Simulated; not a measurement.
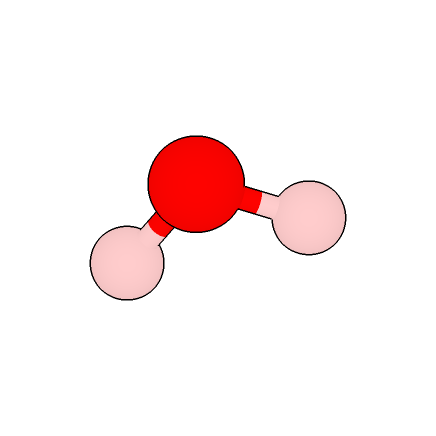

Every bond is drawn as one stick, whatever its order. Colours: oxygen red, hydrogen pink.

The geometry was computed by an optimisation with PBE0-D4/def2-TZVP.

Question: Which formula does it have?

Answer: H₂O, 3 atoms: 2 hydrogen and 1 oxygen.

Question: What is the point group of this geometry?

Answer: C2v.

The parts below concern this one geometry. Atoms keep their numbers from picture to picture.

Vibrations

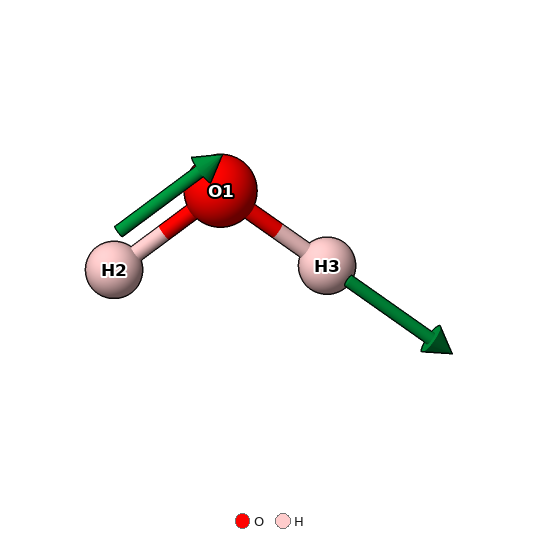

The arrows show one normal mode. Harmonic vibrations computed with RKS PBE0-D4/def2-TZVP at a stationary point of the same level.

Question: Describe the motion.

Answer: Mostly out-of-phase stretching of 2 O–H bonds.

Question: At what wavenumber does it lie?

Answer: 3959 cm⁻¹; it is mode 3 of 3 counted from the lowest.

Charges

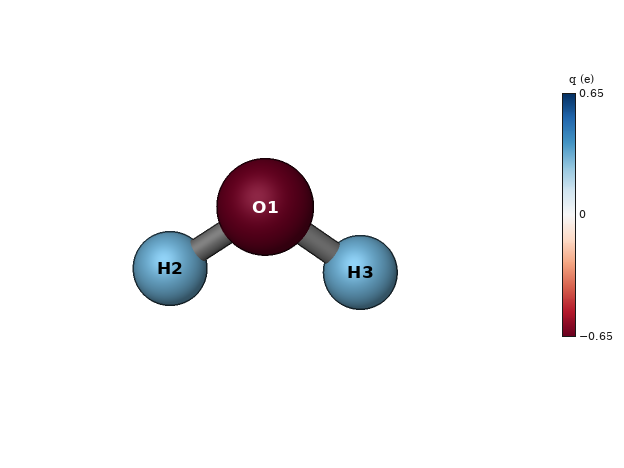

Atoms are coloured by their Mulliken charges. Level of theory: RKS PBE0-D4/def2-TZVP.

List the Mulliken charges.

```csv
atom,value (e)
O1,−0.65
H2,0.32
H3,0.32
```

Dipole moment

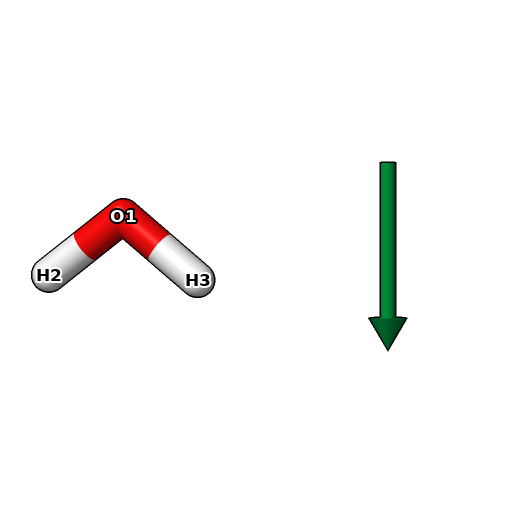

The arrow beside the molecule shows the direction of the dipole moment, from the negative to the positive end (its length means nothing). Method: RKS PBE0-D4/def2-TZVP.

Question: How large is the dipole moment?

Answer: 2.07 D; it points from the side of O1 to the side of H2, H3 (the outermost atoms at the two ends).

Mulliken values depend strongly on the basis set and can even reverse the polarity of a bond.

Wall-clock times with 3 atoms in the input: PBE0-D4/def2-TZVP relaxation, 0.6 s; PBE0-D4/def2-TZVP vibrational analysis, 1 s. They ran on 4 threads of Arm Neoverse V2. Launch command: `dft run in.yaml --threads 4 --pin off --events-out ev --progress --plain --max-ram 9574MiB`. This isn't a like-for-like benchmark. The hosts were shared, and the program was a development build.
